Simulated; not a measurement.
# C₂H₅Ga: single-point calculation

System: C₂H₅Ga, multiplicity 3, SMILES C=[CH][GaH2].
Method: UKS PBE-d4/cc-pVTZ-DK.

The geometry comes from this level: PBE0-D4/def2-TZVP.

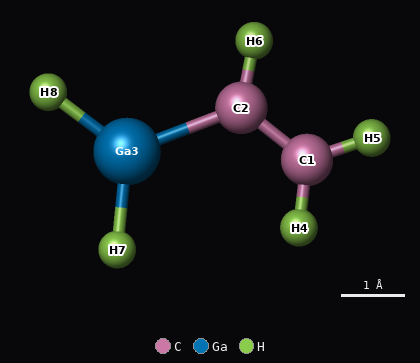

**Figure 1.** The input geometry (ball-and-stick view, seen on its broad side; atoms are numbered from 1 in the order of the input). Sticks mark near contacts.

Input file:
```yaml
crystal:
  periodic: [false, false, false]
  atoms:
    - {symbol: C, position_ang: [-0.547278, 1.051877, -0.727256]}
    - {symbol: C, position_ang: [-0.430953, 0.357416, 0.405617]}
    - {symbol: Ga, position_ang: [0.744898, -1.195277, 0.498988]}
    - {symbol: H, position_ang: [0.002903, 0.778760, -1.624968]}
    - {symbol: H, position_ang: [-1.193124, 1.923430, -0.818210]}
    - {symbol: H, position_ang: [-1.012234, 0.689191, 1.264354]}
    - {symbol: H, position_ang: [1.528502, -1.568262, -0.811694]}
    - {symbol: H, position_ang: [0.907287, -2.037115, 1.813149]}
basis:
  gaussian: {orbitals: cc-pVTZ-DK, fitting: {mean_field: cc-pVTZ-jkfit}}
magnetization: {spin_polarized: true, initial_magnetization: 2}
hamiltonian: {xc: {name: PBE}, dispersion: d4}
outputs: {forces: true}
output: {forces: true}
```

Machine: 4 threads of Arm Neoverse V2, 23 GiB of memory available, shared host.

Launch command:
```bash
dft run in.yaml --threads 4 --pin off --events-out ev --progress --plain --max-ram 10444MiB
```

The program's output:
```
Error: YAML parse error: error: line 16 column 1: unknown field `outputs`, expected one of crystal, accuracy, basis, kpoints, hamiltonian, magnetization, projection, total_charge, correlation, batch, efield, external_charges, scf, relax, neb, saddle, md, ramp, phonons, dielectric, real_time, elastic, magnetic_configurations, gw, evaluate, workflow, output, checkpoint, execution
  --> <input>:16:1
   |
14 | magnetization: {spin_polarized: true, initial_magnetization: 2}
15 | hamiltonian: {xc: {name: PBE}, dispersion: d4}
16 | outputs: {forces: true}
   | ^ unknown field `outputs`, expected one of crystal, accuracy, basis, kpoints, hamiltonian, magnetization, projection, total_charge, correlation, batch, efield, external_charges, scf, relax, neb, saddle, md, ramp, phonons, dielectric, real_time, elastic, magnetic_configurations, gw, evaluate, workflow, output, checkpoint, execution
17 | output: {forces: true}
   |
```

What the run reported:

| quantity | value |
| --- | --- |
| outcome | refused by the program |

What went wrong:

This input holds a deliberate fault: key. The program refused the input: “YAML parse error: error: line 16 column 1: unknown field `outputs`, expected one of crystal, accuracy, basis, kpoints, hamiltonian, magnetization, projection, total_charge, correlation, batch, efield, external_charges, scf, relax, neb, saddle, md, ramp, phonons, dielectric, real_time, elastic, magnetic_configurations, …”

Cost: the run behind this (8 atoms in its input) lasted 0.05 s of wall time on 4 threads of Arm Neoverse V2. The machine was shared with other jobs. The program was a development build.
